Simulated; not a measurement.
## Band-structure calculation, with input and output: HfSi (part 1 of 2)

- system: HfSi (slab, 16 atoms in the cell)
- method: DFT PBE+D3(BJ), scalar-relativistic, plane waves, PAW, no spin polarisation

It belongs to a series of runs on one base structure; here: bands of the relaxed slab. Figures and captions count atoms from 1; the log counts them from 0 in places.

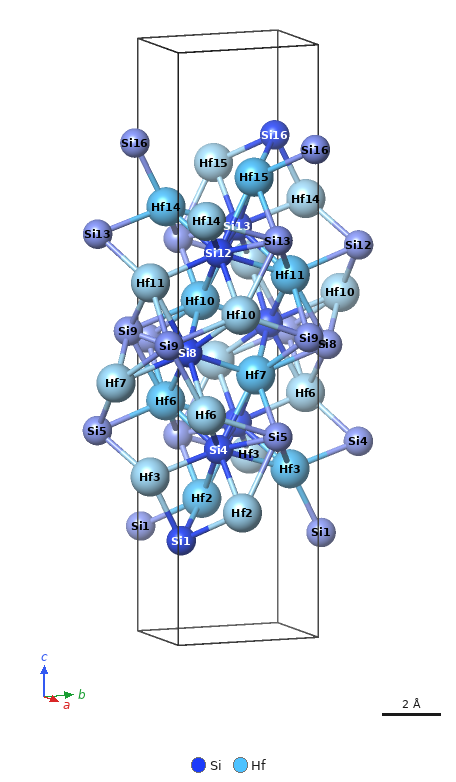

The input geometry (ball-and-stick view of the cell of the calculation, with the vacuum cut short, seen slightly off an axis; neighbours outside the cell are drawn fainter; atoms are numbered from 1 in the order of the input). An atom can appear more than once, as a periodic image. Near neighbours in the periodic cell (some may lie outside the picture): Si has 3 Hf at 2.56 to 2.67 Å; Hf has 5 Si at 2.56 to 2.89 Å; Si has 7 Hf at 2.65 to 2.89 Å and 2 Si at 2.44 to 2.45 Å; Hf has 7 Si at 2.68 to 2.88 Å.

Input
```yaml
crystal:
  lattice:
    - [3.753585276, 0.0, 0.0]
    - [0.0, 5.2009036311, 0.0]
    - [0.0, 0.0, 29.2335416946]
  atoms:
    - { symbol: Si, position: [0.75, 0.0931576829, 0.2662218066] }
    - { symbol: Hf, position: [0.25, 0.3853997438, 0.3051592875] }
    - { symbol: Hf, position: [0.75, 0.8705329959, 0.3444265424] }
    - { symbol: Si, position: [0.75, 0.3601882201, 0.3723912071] }
    - { symbol: Si, position: [0.25, 0.6383747358, 0.3932377934] }
    - { symbol: Hf, position: [0.25, 0.1271707175, 0.4240708511] }
    - { symbol: Hf, position: [0.75, 0.6259162082, 0.4587939205] }
    - { symbol: Si, position: [0.75, 0.1394965321, 0.4901801222] }
    - { symbol: Si, position: [0.25, 0.8605034882, 0.5098198806] }
    - { symbol: Hf, position: [0.25, 0.3740838068, 0.5412060792] }
    - { symbol: Hf, position: [0.75, 0.872829287, 0.5759291516] }
    - { symbol: Si, position: [0.75, 0.3616252968, 0.606762203] }
    - { symbol: Si, position: [0.25, 0.6398117899, 0.6276087999] }
    - { symbol: Hf, position: [0.25, 0.1294670199, 0.6555734496] }
    - { symbol: Hf, position: [0.75, 0.614600167, 0.6948407236] }
    - { symbol: Si, position: [0.25, 0.9068423081, 0.7337781817] }
basis:
  ecutwfc: 420
kpoints:
  mp_grid: { grid: [9, 7, 1] }
  band_path:
    path: [[0.5, 0, 0], [0, 0, 0], [0, 0.5, 0], [0.5, 0.5, 0], [0, 0, 0]]
    npoints: 12
hamiltonian:
  xc: pbe
  dispersion: d3bj
scf:
  occupations: { method: gaussian, width: 0.1 }
  n_extra_bands: 38
output:
  forces: true
  eigenvalues: true
  populations: true
  fatbands: true
  write_density: true
  write_potential: true
  elf: true
  volumetric_format: npy
efield:
  axis: 3
  dipole_correction: true
  ramp_width: 0.04
```

Run as:
```bash
dft run input.yaml --threads 4 --pin off --max-ram 9216MiB --backend cpu --events-out ev --progress --plain --runs-dir out
```

The program's output
```
scf.n_extra_bands = 38 over 120 filled bands (N_el = 240.0): the run solves 158 bands
Engine: dft, aarch64-unknown-linux-gnu
Pseudopotentials: kind: paw
Pseudopotential: Si, paw, valence charge 4, recommended cutoff 420 eV (normal), Si.paw
Pseudopotential: Hf, paw, valence charge 26, recommended cutoff 420 eV (normal), Hf.paw
Functional definition: PBE
  parameter kappa = 0.804
  parameter beta = 0.06672455060314922
  exchange = pbe_x(kappa = kappa, mu = beta*pi^2/3)
  correlation = pbe_c(beta = beta)
Crystal: 16 atoms, lattice volume = 570.698 Å³
Basis set: ecut = 420 eV, 11205 PW (Γ), exchange–correlation on 54×72×400 points (8 copies of the dense FFT grid, shifted against one another)
Bands: 158, of which v1, the nominal top of the filled ones, is band 120 counted from 1 (119 counted from 0)
Symmetry: 2 space group operations
k-points: 20 of 63 (time reversal used)
Non-local potential: Si, projectors of the file, l = 0: 2, l = 1: 2, l = 2: 2
Non-local potential: Hf, projectors of the file, l = 0: 3, l = 1: 2, l = 2: 2, l = 3: 3
PAW form: soft (Blöchl's): semilocal exchange-correlation on the pseudo side does not see the compensation charge
PAW one-centre angular grid: Si, 110 points (default); XC on 64 Gauss nodes
PAW one-centre angular grid: Hf, 590 points (default); XC on 64 Gauss nodes
Initial density: superposition of atomic densities (neutral atoms: chi_scale 0, normalization atom), corrected by the library's trained network
Initial wavefunctions: pseudopotential atomic-orbital guess
Functional: x = pbe(κ = 0.804, μ = 0.2195149727645171), c = pbe(β = 0.06672455060314922)
SCF iter   1: F=—  HF=-130869.004620 eV  |F-HF|=—  |Δ(HF+E_count)|=         —  Δρ=3.30e-3  dr2=1.92e-1  ethr=1.77e-3  p=0.000 e·Å  D=2.78e-8 V/Å  ΔV_dip=-0.00 eV  dr2_dipole=1.95e-8  V_vac-E_F(+/−)=4.72/4.72 eV  ⟨swp⟩=7.0  Hψ=12504  notcnv=0  defer=164
efield: sawtooth ramp at fractional position 0.9800 (placed from the atoms, in the widest stretch of the axis that holds none; the zero of the levels goes with the place), width 0.0400; the density the first Hamiltonian is built on has a dipole p = 0.000 e·Å; the dipole correction subtracts the counter field D = 2.78e-8 V/Å, which shifts the + side's vacuum level by -0.00 eV against the − side's; the planar-averaged density in the ramp window peaks in size at 8.9e-6 e/Å³
preconditioner: auto → LDOS  [metal: Δε(μ)=0.009 eV  Ē_g=16.956 eV  σ=0.100 eV  W_gap=0.05  n_scr=132 (ndim 8)  ℏωp=23.3 eV  f_vac=0.457  D(μ)=7.01/eV (n_scr^D=30)  β→1.0]
SCF iter   2: F=—  HF=-130868.981721 eV  |F-HF|=—  |Δ(HF+E_count)|=   2.29e-2  Δρ=1.68e-3  dr2=5.94e-2  ethr=8.01e-5  p=-0.000 e·Å  D=-1.29e-6 V/Å  ΔV_dip=0.00 eV  dr2_dipole=2.33e-8  V_vac-E_F(+/−)=4.67/4.67 eV  ⟨swp⟩=2.0  Hψ=6046  notcnv=0  defer=593
SCF iter   3: F=—  HF=-130868.973485 eV  |F-HF|=—  |Δ(HF+E_count)|=   8.24e-3  Δρ=5.74e-4  dr2=5.85e-3  ethr=2.47e-5  p=-0.000 e·Å  D=-1.34e-6 V/Å  ΔV_dip=0.00 eV  dr2_dipole=6.41e-9  V_vac-E_F(+/−)=4.65/4.65 eV  ⟨swp⟩=2.0  Hψ=4969  notcnv=0  defer=593
SCF iter   4: F=—  HF=-130868.972766 eV  |F-HF|=—  |Δ(HF+E_count)|=   7.19e-4  Δρ=1.57e-4  dr2=2.47e-4  ethr=2.44e-6  p=-0.000 e·Å  D=-4.98e-8 V/Å  ΔV_dip=0.00 eV  dr2_dipole=3.25e-10  V_vac-E_F(+/−)=4.64/4.64 eV  ⟨swp⟩=2.2  Hψ=4855  notcnv=0  defer=593
SCF iter   5: F=—  HF=-130868.972738 eV  |F-HF|=—  |Δ(HF+E_count)|=   2.79e-5  Δρ=6.43e-5  dr2=4.87e-5  ethr=1.03e-7  p=-0.000 e·Å  D=-1.17e-7 V/Å  ΔV_dip=0.00 eV  dr2_dipole=3.52e-11  V_vac-E_F(+/−)=4.64/4.64 eV  ⟨swp⟩=3.0  Hψ=5209  notcnv=0  defer=593
SCF iter   6: F=—  HF=-130868.972111 eV  |F-HF|=—  |Δ(HF+E_count)|=   6.27e-4  Δρ=2.13e-5  dr2=5.61e-6  ethr=2.03e-8  p=-0.000 e·Å  D=-5.02e-8 V/Å  ΔV_dip=0.00 eV  dr2_dipole=2.14e-12  V_vac-E_F(+/−)=4.64/4.64 eV  ⟨swp⟩=2.1  Hψ=4912  notcnv=0  defer=406
SCF iter   7: F=—  HF=-130868.972113 eV  |F-HF|=—  |Δ(HF+E_count)|=   1.38e-6  Δρ=9.04e-6  dr2=6.80e-7  ethr=2.34e-9  p=0.000 e·Å  D=3.90e-8 V/Å  ΔV_dip=-0.00 eV  dr2_dipole=7.04e-13  V_vac-E_F(+/−)=4.64/4.64 eV  ⟨swp⟩=2.1  Hψ=4934  notcnv=0  defer=406
SCF iter   8: F=-130868.972113 eV  HF=-130868.972113 eV  |F-HF|=3.50e-8  |Δ(HF+E_count)|=   1.12e-7  Δρ=2.83e-6  dr2=6.20e-8  ethr=4.17e-11  p=0.000 e·Å  D=3.48e-8 V/Å  ΔV_dip=-0.00 eV  dr2_dipole=4.89e-14  V_vac-E_F(+/−)=4.64/4.64 eV  ⟨swp⟩=22.9  Hψ=36110  notcnv=0
SCF 1 converged in 8 iterations: F = -130868.972113 eV  dr2 = 6.20e-8
  greatest PAW one-centre occupation: 0.998 electrons in one spin orbital (limit 2), on the Hf atom at site 1 (counted from 0), in its partial waves of l = 3
```

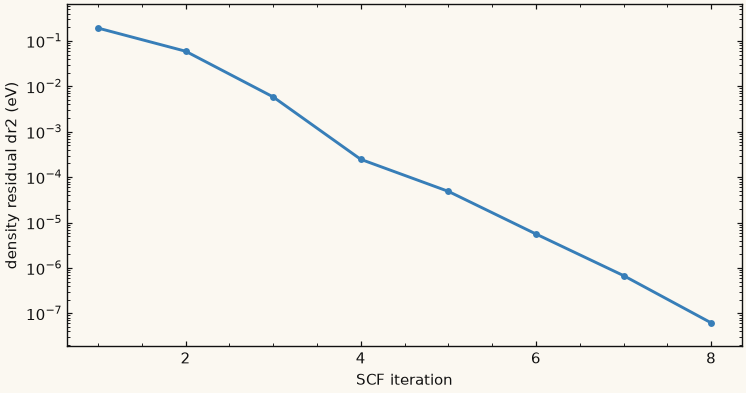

Convergence of the self-consistent field: density residual dr2 against the SCF iteration. The residual falls at every step.

```
NSCF: frozen V_eff on 49 k-points
efield: sawtooth ramp at fractional position 0.9800 (kept from the solve that this one continues, or follows in the run), width 0.0400; the density the first Hamiltonian is built on has a dipole p = 0.000 e·Å; the dipole correction subtracts the counter field D = 3.48e-8 V/Å, which shifts the + side's vacuum level by -0.00 eV against the − side's; the planar-averaged density in the ramp window peaks in size at 5.5e-8 e/Å³
WARN: The input density's exchange-correlation potential varies sharply where the density is thin. Do not read a vacuum level from v_tot or v_xc, or from such a field of the output density. On a cell that repeats whose density bears no net charge and no dipole along the vacuum's axis use v_es (v_loc + v_h of the components); under efield.dipole_correction with no amplitude use v_es + v_field, which holds any external_charges[].barrier, or the levels of the report's work_function block, which leave it out; under a non-zero efield.amplitude the vacuum is tilted and has no level; on a cell that repeats and bears such a dipole with no correction it is tilted too, and efield.dipole_correction with no amplitude gives each side of its ramp a level where efield: is served; in a cell that repeats whose density bears a net charge (total_charge, or a fill off its count) it is curved and has none; of a slab under crystal.periodic whose density bears no net charge use v_es, which has a level on each side, short of where the two are joined; of another it falls or rises all the way out and has none; of a slab beside external_charges read slab_vacuum_level instead, which it has where they leave it neutral. The grid or the basis barely resolves most such structure, and the values can differ between equally converged runs; as a rule a tighter scf.convergence.dr2_threshold does not remove it. Where the density itself ripples (under the LDA too) a higher basis.ecutwfc lessens it. The files hold the spikes' plane waves up to the density's cutoff. Files: v_tot and the like, and their columns of v_z.tsv (output.write_potential); v_xc and the like, and their columns of v_comp_z.tsv (output.write_potential_components); where files of the output density stand in their place, no point of their own thin density is over the threshold below, and this is of outcome.potential() and, of a run that writes arrays (npy), the arrays of these names. Measured: with its Gaussian average of σ = 0.25 Å subtracted twice, the exchange-correlation potential is over 0.1 eV at 41 of the grid points where the equally averaged density (valence and model cores) is under 1e-3 e/Å³, and 0.123 eV at the most among them, at an averaged density of 9.7e-8 e/Å³. See output.write_potential in the manual, Limitations
SCF converged after 8 iterations
Free energy (F): -130868.972113 eV
Harris-Foulkes:  -130868.972113 eV  (|F-HF|=3.50e-8)
Internal energy: -130868.937744 eV  (E = F + TS)
E sigma→0 (E₀):  -130868.954928 eV
Entropy (-TS):   -0.034369 eV (-2.148 meV/atom)
Fermi energy:    6.024127 eV
Dipole field:    D = -0.000000 V/Å  (p = -0.000000 e·Å, saw-weighted, corrected)
Work function:   Φ+ = 4.6369 eV   Φ− = 4.6369 eV
Levels:          The Fermi level and band energies are counted from a zero that moves with the ramp; work functions are not
--- Per-component energies (eV) ---
  E_band       = -2591.296907
  E_kinetic    = 3726.375590
  E_local      = -419329.478299  (includes V_loc(G=0)·N_el)
  E_nonlocal   = -9748.205659
  E_hartree    = 206949.534535
  E_xc         = -2848.324396
  E_vxc        = -2512.888276  (∫ρ·V_xc dr)
  E_paw        = -59518.402242  (= ΣΔE_a)
  E_vpaw       = 11373.813829  (= ΣTr[D̂ρ^β])
  E_aug_tail   = 0.000041  (compensation charges beyond the density's cutoff)
  E_efield     = 0.000000  (sawtooth field / dipole correction)
  E_vefield    = 0.000000  (∫n·V_field dr)
  E_ewald      = 149905.921605
  E_disp       = -6.358918  (pairwise vdW)
  E_smearing   = -0.034369  (= −TS)
  E_closure    = 0.000000  (closes the sum)
  Σ components = -130868.972113   (vs F -130868.972113, Δ=0.00e0)
--- Forces (eV/Å), atoms counted from 1 ---
  atom   1  Si     0.00000000     0.00214778    -0.00189163
  atom   2  Hf     0.00000000     0.00237146     0.00134394
  atom   3  Hf     0.00000000     0.00029901    -0.00134526
  atom   4  Si     0.00000000    -0.00702097    -0.00178449
  atom   5  Si     0.00000000     0.00714321     0.00277308
  atom   6  Hf     0.00000000    -0.00423062     0.00057886
  atom   7  Hf     0.00000000    -0.00047153     0.00046381
  atom   8  Si     0.00000000     0.00007642     0.00061904
  atom   9  Si     0.00000000    -0.00007687    -0.00061947
  atom  10  Hf     0.00000000     0.00047180    -0.00046352
  atom  11  Hf     0.00000000     0.00423134    -0.00057887
  atom  12  Si     0.00000000    -0.00714437    -0.00277255
  atom  13  Si     0.00000000     0.00702100     0.00178443
  atom  14  Hf     0.00000000    -0.00029887     0.00134583
  atom  15  Hf     0.00000000    -0.00237116    -0.00134526
  atom  16  Si     0.00000000    -0.00214768     0.00189228
  max |Σ_I F_I| component: 2.38e-7 eV/Å
--- Band table (eV; the first three rows and the last of 20) ---
  k-point 0: bands = ["-56.3365", "-56.3365", "-55.6990", "-55.6989", "-55.6761", "-55.6651", "-55.6321", "-55.6321", "-25.1645", "-25.1644", "-24.9460", "-24.9460", "-24.8832", "-24.8832", "-24.5605", "-24.5517", "-24.5303", "-24.4832", "-24.4499", "-24.4496", "-24.4403", "-24.4190", "-24.4032", "-24.3823", "-24.3656", "-24.3576", "-24.3151", "-24.2799", "-24.2654", "-24.2623", "-24.2164", "-24.1954", "-6.3809", "-6.3801", "-6.3660", "-6.3659", "-6.3533", "-6.3533", "-6.3297", "-6.3297", "-6.3104", "-6.3104", "-6.2617", "-6.2617", "-6.2517", "-6.2517", "-5.9520", "-5.7270", "-5.7040", "-5.6984", "-5.6930", "-5.6921", "-5.6920", "-5.6864", "-5.6800", "-5.6789", "-5.6781", "-5.6778", "-5.6773", "-5.6755", "-5.6735", "-5.6724", "-5.6721", "-5.6699", "-5.6676", "-5.6675", "-5.6660", "-5.6610", "-5.6597", "-5.6566", "-5.6564", "-5.6508", "-5.6485", "-5.6474", "-5.6451", "-5.6384", "-5.6374", "-5.6372", "-5.6367", "-5.6334", "-5.6278", "-5.6265", "-5.6178", "-5.6171", "-5.6162", "-5.6155", "-5.6051", "-5.6049", "-5.5559", "-5.2307", "-4.5903", "-1.7333", "-1.6581", "-0.9813", "-0.6011", "-0.4349", "0.6756", "1.2555", "1.8158", "1.9239", "2.2546", "2.3958", "2.8423", "2.9830", "3.3469", "3.4056", "3.6248", "3.6750", "3.8688", "4.4443", "4.6681", "5.2030", "5.2395", "5.2551", "5.3050", "5.3591", "5.6447", "5.7010", "5.7812", "6.0400", "6.0940", "6.2272", "6.3977", "6.7698", "6.7765", "7.0594", "7.1344", "7.3659", "7.4313", "7.4357", "7.5922", "7.7052", "7.9138", "7.9980", "8.2857", "8.5410", "8.6284", "8.6876", "8.9036", "8.9743", "9.1144", "9.3865", "9.9946", "10.0177", "10.2700", "10.2769", "10.3436", "10.4792", "10.4901", "10.6946", "11.1073", "11.3067", "11.3901", "11.4871", "11.6782", "11.6931", "11.8058", "12.1439"]
```

Timing: the PBE+D3(BJ) single point behind this (16 atoms in its input) took 6.6 min on 4 threads of Arm Neoverse V1, with a peak memory of 4.1 GiB. The host was shared, so the time is rough. The program was a development build.
